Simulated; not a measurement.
# Work function of Pd(211)

A slab of Pd(211) between vacuum on both sides (LDA, 22 × 10 k-points in the plane). The curve is the electrostatic potential energy of an electron, averaged over planes parallel to the surface; zero is the Fermi level.

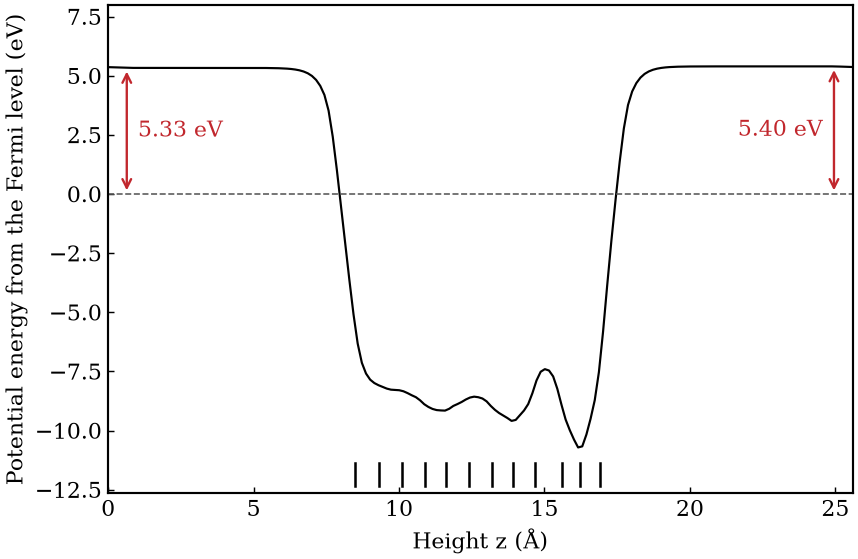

Away from the slab the potential is flat, and its height above the Fermi level is the work function: 5.40 eV on the upper face and 5.33 eV on the lower one. The difference of 0.07 eV is the step that the slab's dipole makes between its two sides. The ticks at the foot mark the 12 atomic layers, 8.4 Å from the first to the last. Near the lower face the layers keep the bulk's spacing, near the upper one they are relaxed. Near the atoms the curve depends on how their cores are smoothed; only its flat parts count here.

Unless a measurement is named, the values are calculated.

Measured cost: 2.8 min on 4 threads of Intel Xeon Platinum 8488C (Sapphire Rapids), shared host (SCF and DOS, LDA, Pd, 12 atoms, k-mesh 22×10×1, cutoff 420 eV).
